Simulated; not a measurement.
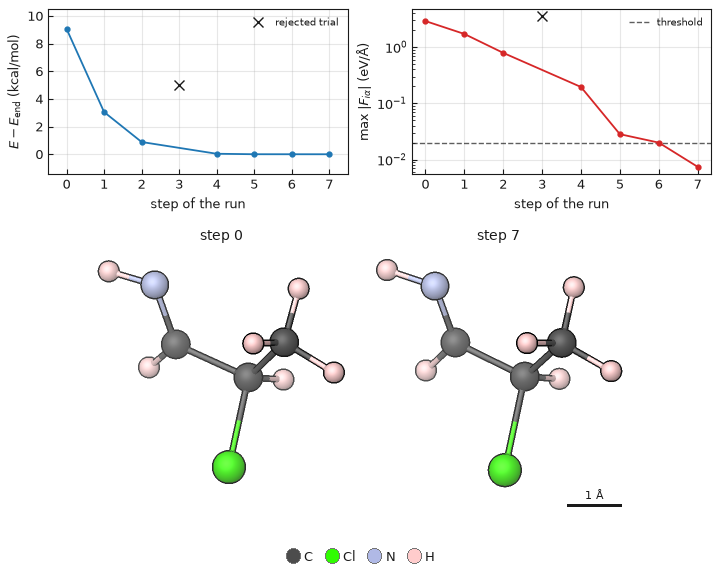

First and last geometry of a relaxation of C$_{3}$H$_{6}$ClN, with the history of the run. Style: ball-and-stick. Shown at a tilt.

The run prepares an end point of a later path (hydrogen shift) calculation, from a guessed geometry.

Theory: RKS r2SCAN/cc-pVDZ.

Input file:
```yaml
crystal:
  periodic: [false, false, false]
  atoms:
    - { symbol: C, position_ang: [-0.4545, -0.3867, 1.2443] }
    - { symbol: C, position_ang: [-0.2308, 0.668, 0.1353] }
    - { symbol: Cl, position_ang: [0.878, 1.9183, 0.7089] }
    - { symbol: C, position_ang: [0.4577, 0.0906, -1.1184] }
    - { symbol: "N", position_ang: [0.5912, -1.1944, -1.2975] }
    - { symbol: H, position_ang: [0.4099, -0.8471, 1.5407] }
    - { symbol: H, position_ang: [-1.1869, -1.0989, 0.8922] }
    - { symbol: H, position_ang: [-0.8959, 0.1589, 2.1088] }
    - { symbol: H, position_ang: [-1.1435, 1.2049, -0.1094] }
    - { symbol: H, position_ang: [0.6416, 0.7853, -1.903] }
    - { symbol: H, position_ang: [0.9986, -1.3558, -2.1814] }
basis:
  gaussian: { orbitals: cc-pVDZ }
hamiltonian:
  xc: r2scan
relax:
  f_tol: 0.02
  max_steps: 50
```

Run as
```bash
dft run input.yaml --threads 2 --pin off --max-ram 3072MiB --backend cpu --events-out ev --progress --plain --runs-dir out
```

Read the history and describe the run.

Answer. It converged. The largest move after the best rigid fit is that of N5, 0.071 Å. By element the largest moves are N 0.071 Å, C 0.064 Å, Cl 0.062 Å, H 0.061 Å. Some distances before and after: C1–H6 1.023 → 1.099 Å, C2–Cl3 1.767 → 1.837 Å, C4–H10 1.064 → 1.108 Å, N5–H11 0.987 → 1.029 Å. Among the angles between lasting bonds that change: C2–C1–H8 106.3° → 110.6°, H6–C1–H7 111.7° → 107.7°, N5–C4–H10 121.6° → 125.4°. After 6 accepted moves (7 points after the start) the energy has fallen by 9.07 kcal/mol. Largest force component: 2.9 eV/Å at the start, 0.0075 eV/Å at the end. The line search rejected the trial step at point 3 of the run. Cost: 33 s on 2 threads of Arm Neoverse V1, on a shared host, peak memory 0.17 GiB.
